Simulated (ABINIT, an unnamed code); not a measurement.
# MoS2: vibrational entropy S against temperature, fitted and tested on a withheld row

System: MoS2, 1 Mo and 2 S in the cell. Cell as run: a = 3.121, b = 3.121, c = 16.100 Å, angles 90.0, 90.0, 120.0°, 3 atoms. From the study “MoS2 (P-6m2): phonons by linear response”.

Method: DFT LDA, scalar-relativistic, plane waves, PseudoDojo norm-conserving pseudopotentials (ABINIT 10.8.3). Settings shared by all rows: cutoff 36 Ha, 9×9×1 k-mesh, nonlocal form spherical harmonics, fixed occupations, 3×3×1 q-mesh, DOS mesh 17×17×1. These are harmonic frequencies at zero temperature: anharmonic shifts and linewidths and thermal expansion are left out. A run in a second program is left out, since it treats the direction across the vacuum otherwise.

Harmonic thermodynamic functions per atom, summed over the density of states scaled to three modes an atom; melting is ignored.

The table, with one value held back:

```tsv
temperature (K)	vibrational entropy S (J/mol-atom/K)
0	0.00
50	1.22
100	4.50
200	13.14
300	20.85
400	27.08
500	32.19
600	36.48
700	?
800	43.40
900	46.27
1000	48.85
```

What vibrational entropy S should the row at temperature = 700 K hold? Fit a suitable law to the other rows.

**Law.** At high temperature the harmonic entropy is S = 3R [ln(T/θ₀) + 1] + b/T², with kθ₀ the geometric mean of ħω, so S − 3R ln T is a straight line in 1/T² (3R = 24.943 J/(mol K), T in K). Only rows from 300 K up are used. In symbols, S − 3R ln T = c0 + c1 (10⁴/T²), with vibrational entropy S in J/mol-atom/K.

**Fit.** Least squares on 7 rows: the means are 0.0399084 for 10⁴/T² and -122.841 for S − 3R ln T; the sums about the means are Sxx = 0.00797109 and Sxy = 0.160554. So c1 = Sxy/Sxx = 20.1421 and c0 = -122.841 − c1 × 0.0399084 = -123.645.

```tsv
temperature (K)	10⁴/T²	S − 3R ln T	computed	fit	computed − fit
300	0.11111	-121.4217	20.85	20.865	-0.015
400	0.0625	-122.3675	27.08	27.061	0.019
500	0.04	-122.8235	32.19	32.174	0.016
600	0.027778	-123.0812	36.48	36.476	0.004
800	0.015625	-123.3369	43.40	43.407	-0.007
900	0.012346	-123.4049	46.27	46.279	-0.009
1000	0.01	-123.4529	48.85	48.859	-0.009
```

The intercept is 3R (1 − ln θ₀), so θ₀ = exp(1 − c0/3R) = 386 K, or 269 cm⁻¹.

**Prediction.** At temperature = 700 K, 10⁴/T² = 0.020408, the fit gives S − 3R ln T = -123.2339, so the law predicts 40.172 J/mol-atom/K. The computed value is 40.17 J/mol-atom/K, within one unit of its last digit of the prediction. The row lies between fitted rows, so this is an interpolation.

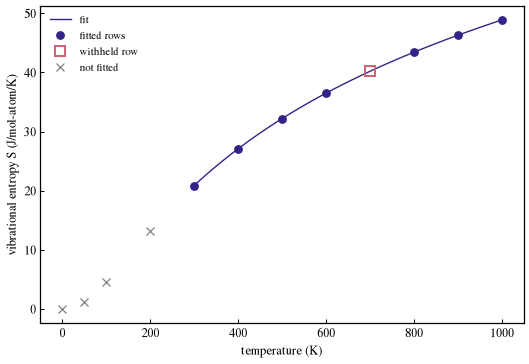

The rows, the fitted law and the withheld row.

Wall times in the study that this comes from, which may hold more runs than are used here (ABINIT, LDA, MoS2, 3 atoms, k-mesh 9×9×1, cutoff 36 Ha), on shared hosts:

| run | q-mesh | hardware | wall time |
| --- | --- | --- | --- |
| single point | – | 8 MPI ranks of Arm Neoverse V1 | 25 s |
| phonons by linear response | 3×3×1 | 8 MPI ranks of Arm Neoverse V1 | 14 min |
| phonon density of states | 3×3×1 | 1 thread of Arm Neoverse V1 | 0.52 s |

Each time is that of one step. Some steps read the files of earlier runs, which need not all be listed here.

[Host names and launcher messages were left out of these logs when they were recorded.]

[Logs are printed without paths, hosts, clocks, repeated set-up lines and the standing remarks that a program may print on its own settings, such as how far it seeks lower states.]

[Hosts, paths, dates, database ids (printed as entryN), source tags and the programs' standing remarks are cut or masked in the printed files.]
